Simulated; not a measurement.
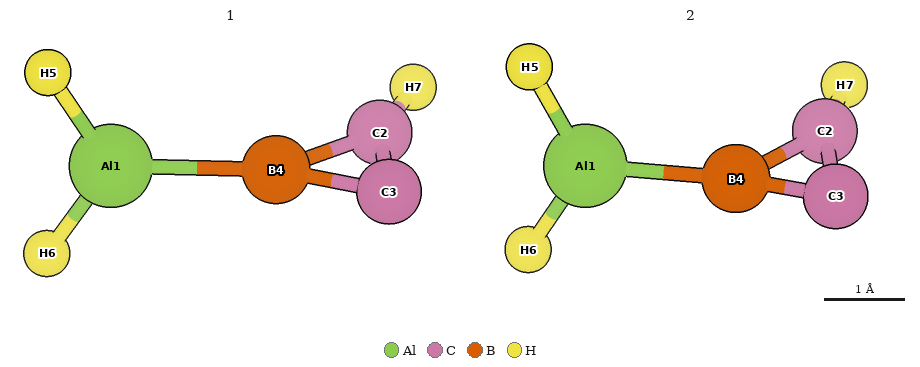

Two geometries of C₂H₃AlB (multiplicity 2), drawn at one scale. One is the start of a relaxation, the other its converged end. The picture is a ball-and-stick view, seen at a tilt.

All numbers below come from UKS PBE-D4/def2-SVP. Settings: force threshold 0.03 eV/Å; at most 250 steps.

Which geometry has the lower energy?

Structure 1 is the relaxed one. Over 5 geometry steps the energy falls by 31.4 kcal/mol. The largest force component goes from 6.4 to 0.02 eV/Å. H7 moves most after the best rigid fit: 0.37 Å. Largest moves by element: H 0.37 Å, C 0.20 Å, B 0.20 Å, Al 0.18 Å. Near-neighbour distances that change, for instance: C3–B4 1.320 → 1.506 Å, Al1–B4 1.921 → 2.088 Å, C2–C3 1.458 → 1.325 Å, C2–H7 1.060 → 1.099 Å. Bond angles that change, for instance: Al1–B4–C2 128.5° → 145.4°, C3–C2–B4 52.0° → 62.5°, C2–B4–C3 60.5° → 51.3°.

Run time: the run behind this (7 atoms in its input) took 12 s (wall time) on 2 threads of Arm Neoverse V1. Command: `dft run in.yaml --threads 2 --pin off --events-out ev --progress --plain --max-ram 4352MiB`. The host was shared with other jobs. The program was a development build.
